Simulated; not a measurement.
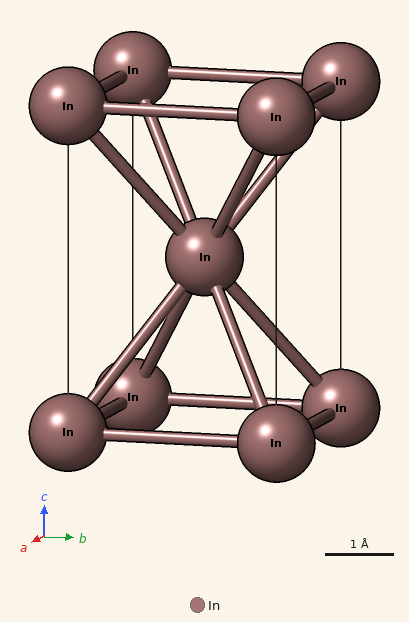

Figure 1. The input geometry (ball-and-stick view of the cell 2 times as large as that of the calculation, set on its symmetry axes, seen slightly off an axis). An atom can appear more than once, as a periodic image. Near neighbours in the periodic cell (some may lie outside the picture): In has 12 In at 3.25 to 3.38 Å.

**In: single-point calculation**

The run: single-point calculation of In (I4/mmm, 1 atom in the cell). Method and program: DFT, revPBE, plane waves, PAW, spin-orbit coupling.

### Input
```yaml
crystal:
  lattice:
    - [-1.6261505014, 1.6261505014, 2.4730507625]
    - [1.6261505014, -1.6261505014, 2.4730507625]
    - [1.6261505014, 1.6261505014, -2.4730507625]
  atoms:
    - { symbol: In, position: [0.0, 0.0, 0.0] }
basis:
  ecutwfc: 500
  ecutrho_ratio: 4
kpoints:
  mp_grid: { grid: [12, 12, 12] }
hamiltonian:
  xc: revpbe
scf:
  occupations: { method: cold, width: 0.025 }
output:
  forces: true
  stress: true
magnetization:
  noncollinear: true
  spin_orbit: true
```

Machine: 4 threads of Intel Xeon @ 2.50GHz (Skylake/Cascade Lake), 189 GiB of memory available, shared host.

Command:
```bash
dft run input.yaml --threads 4 --pin off --max-ram 9216MiB --backend cpu --events-out ev --progress --plain --runs-dir out
```

### The program's output
```
Engine: dft, x86_64-unknown-linux-gnu
Pseudopotentials: kind: paw_fr
Pseudopotential: In, paw_fr, valence charge 13, recommended cutoff 420 eV (normal), In.paw#standard-fr
Functional definition: revPBE
  parameter kappa = 1.245
  parameter beta = 0.06672455060314922
  exchange = pbe_x(kappa = kappa, mu = beta*pi^2/3)
  correlation = pbe_c(beta = beta)
non-collinear run that drives no moment, with spin-orbit: no starting moment large enough to seed its density (crystal.atoms[].spin), no starting occupations that ask for one, no magnetisation constraint and no magnetic field, so the semilocal B_xc is pinned to zero
Crystal: 1 atoms, lattice volume = 26.159 Å³
Basis set: ecut = 500 eV, 641 PW (Γ), exchange–correlation on 50×50×50 points (8 copies of the dense FFT grid, shifted against one another)
Bands: 22, of which v1, the nominal top of the filled ones, is band 13 counted from 1 (12 counted from 0)
Symmetry: 16 space group operations + 16 with time reversal
Magnetic group: BNS 139.532 (UNI 1192), of the structure as read, at distance tolerance 3.0e-5 Å
k-points: 163 of 1728
Projection manifold: j_resolved (fully-relativistic pseudo-atomic orbitals)
Non-local potential: In, projectors of the file, l = 0: 2, l = 1: 4, l = 2: 4, l = 3: 4
PAW form: soft (Blöchl's): semilocal exchange-correlation on the pseudo side does not see the compensation charge
PAW frozen core: In, regenerated for the run's functional, and the local potential with it (the file was generated under x = pbe(κ = 0.804, μ = 0.2195149727645171), c = pbe(β = 0.06672455060314922))
PAW one-centre angular grid: In, 590 points (default); XC on 64 Gauss nodes
Initial density: superposition of atomic densities (chi_scale 0.1, normalization cell)
Initial wavefunctions: pseudopotential atomic-orbital guess
Functional: x = revpbe(κ = 1.245, μ = 0.2195149727645171), c = pbe(β = 0.06672455060314922)
SCF iter   1: F=—  HF=-5605.752062 eV  |F-HF|=—  |Δ(HF+E_count)|=         —  Δρ=1.33e-2  dr2=5.53e-2  dr2_m=0.00e0 (ungated)  ethr=3.10e-3  |M|=0.00e0 ∫|m|=0.00e0 μB  |m|>n=0.0e0 m-floor=0.0e0 τ_xc=0.0e0  β_m=0.30  ⟨swp⟩=9.5  Hψ=12082  notcnv=0
preconditioner: auto → none  [insulator: Δε(μ)=0.046 eV  Ē_g=19.415 eV  σ=0.025 eV  W_gap=0.84  n_scr=8 (ndim 8)  ℏωp=26.2 eV  f_vac=0.000  D(μ)=0.30/eV (n_scr^D=0)  ε∞_Penn≈2.8]
SCF iter   2: F=—  HF=-5605.738392 eV  |F-HF|=—  |Δ(HF+E_count)|=   1.37e-2  S|Δr|=    0.00e0  Δρ=9.35e-3  dr2=2.30e-2  dr2_m=0.00e0 (ungated)  ethr=4.26e-4  |M|=0.00e0 ∫|m|=0.00e0 μB  |m|>n=0.0e0 m-floor=0.0e0 τ_xc=0.0e0  β_m=0.56  ⟨swp⟩=2.0  Hψ=2892  notcnv=0  defer=602
SCF iter   3: F=—  HF=-5605.736478 eV  |F-HF|=—  |Δ(HF+E_count)|=   1.91e-3  S|Δr|=    0.00e0  Δρ=3.74e-3  dr2=2.22e-3  dr2_m=0.00e0 (ungated)  ethr=1.77e-4  |M|=0.00e0 ∫|m|=0.00e0 μB  |m|>n=0.0e0 m-floor=0.0e0 τ_xc=0.0e0  β_m=0.78  ⟨swp⟩=2.3  Hψ=3052  notcnv=0  defer=604
SCF iter   4: F=—  HF=-5605.739008 eV  |F-HF|=—  |Δ(HF+E_count)|=   2.53e-3  S|Δr|=    0.00e0  Δρ=5.25e-3  dr2=6.74e-3  dr2_m=0.00e0 (ungated)  ethr=1.71e-5  |M|=0.00e0 ∫|m|=0.00e0 μB  |m|>n=0.0e0 m-floor=0.0e0 τ_xc=0.0e0  β_m=0.78  ⟨swp⟩=3.0  Hψ=3775  notcnv=0  defer=604
SCF iter   5: F=—  HF=-5605.735809 eV  |F-HF|=—  |Δ(HF+E_count)|=   3.20e-3  S|Δr|=    0.00e0  Δρ=3.95e-4  dr2=3.77e-5  dr2_m=0.00e0 (ungated)  ethr=1.71e-5  |M|=0.00e0 ∫|m|=0.00e0 μB  |m|>n=0.0e0 m-floor=0.0e0 τ_xc=0.0e0  β_m=0.89  ⟨swp⟩=2.6  Hψ=3104  notcnv=0  defer=604
SCF iter   6: F=—  HF=-5605.735790 eV  |F-HF|=—  |Δ(HF+E_count)|=   1.92e-5  S|Δr|=    0.00e0  Δρ=2.23e-5  dr2=1.18e-7  dr2_m=0.00e0 (ungated)  ethr=2.90e-7  |M|=0.00e0 ∫|m|=0.00e0 μB  |m|>n=0.0e0 m-floor=0.0e0 τ_xc=0.0e0  β_m=0.95  ⟨swp⟩=2.2  Hψ=2491  notcnv=0  defer=604
SCF iter   7: F=-5605.735790 eV  HF=-5605.735790 eV  |F-HF|=8.00e-11  |Δ(HF+E_count)|=   6.06e-8  S|Δr|=    0.00e0  Δρ=9.26e-7  dr2=1.31e-10  dr2_m=0.00e0 (ungated)  ethr=7.69e-10  |M|=0.00e0 ∫|m|=0.00e0 μB  |m|>n=0.0e0 m-floor=0.0e0 τ_xc=0.0e0  ⟨swp⟩=4.1  Hψ=4828  notcnv=0
SCF 1 converged in 7 iterations: F = -5605.735790 eV  dr2 = 1.31e-10
  greatest PAW one-centre occupation: 0.981 electrons in one spin orbital (limit 2), on the In atom at site 0 (counted from 0), in its partial waves of l = 2
SCF converged after 7 iterations
Stability not checked: this state was not tested for a lower state beside it, because cold or Methfessel-Paxton smearing, or corrected tetrahedra, fill the levels in a way that the test cannot read (fill_not_monotonic; see scf.lower_state_search)
Magnetization: |M| = 0.0000 μB,  M = (+0.0000, +0.0000, +0.0000) μB
Absolute magnetization: 0.0000 μB (∫|m|)
  site 0: m = (+0.0000, +0.0000, +0.0000) μB, |m| = 0.0000 μB  (R = 1.34 Å)
Free energy (F): -5605.735790 eV
Harris-Foulkes:  -5605.735790 eV  (|F-HF|=8.00e-11)
Internal energy: -5605.735794 eV  (E = F + TS)
E sigma→0 (E₀):  -5605.735791 eV
Entropy (-TS):   0.000004 eV (0.004 meV/atom)
Fermi energy:    10.329284 eV
--- Per-component energies (eV) ---
  E_band       = -22.433435
  E_kinetic    = 241.531065
  E_local      = -1074.701596  (includes V_loc(G=0)·N_el)
  E_nonlocal   = 365.817781
  E_hartree    = 421.879565
  E_xc         = -216.433354
  E_vxc        = -99.725151  (∫ρ·V_xc dr)
  E_paw        = -4160.133819  (= ΣΔE_a)
  E_vpaw       = -299.114256  (= ΣTr[D̂ρ^β])
  E_aug_tail   = 0.000008  (compensation charges beyond the density's cutoff)
  E_ewald      = -1183.743555
  E_core_change = 0.048113  (= ΣΔE_core)
  E_smearing   = 0.000004  (= −TS)
  E_closure    = -0.000000  (closes the sum)
  Σ components = -5605.735790   (vs F -5605.735790, Δ=0.00e0)
--- Forces (eV/Å), atoms counted from 1 ---
  atom   1  In    -0.00000000    -0.00000000    -0.00000000
  max |Σ_I F_I| component: 3.16e-30 eV/Å
--- Stress (GPa, compression-positive) ---
        3.058071      -0.000000       0.000000
       -0.000000       3.058071       0.000000
        0.000000       0.000000       3.626420
  P = ⅓ Tr σ = 3.2475 GPa (32.475 kbar)
```

### Results in brief

- outcome: converged
- space group (tolerance 0.01 Å): I4/mmm (139)
- electrons treated: 13
- free energy: −5605.7358 eV
- Fermi energy: 10.329 eV
- net moment of the cell: 0.00 μB
- integrated absolute moment: 0.00 μB
- pressure: 3.25 GPa
- largest force (length of the vector): under 0.001 eV/Å
- wall time: 6.9 s (CPU time 24 s)
- peak memory: 0.57 GiB

### Remarks

Settings chosen away from the usual ones: hamiltonian.xc = "revpbe", scf.occupations.method = "cold", scf.occupations.width = 0.025.
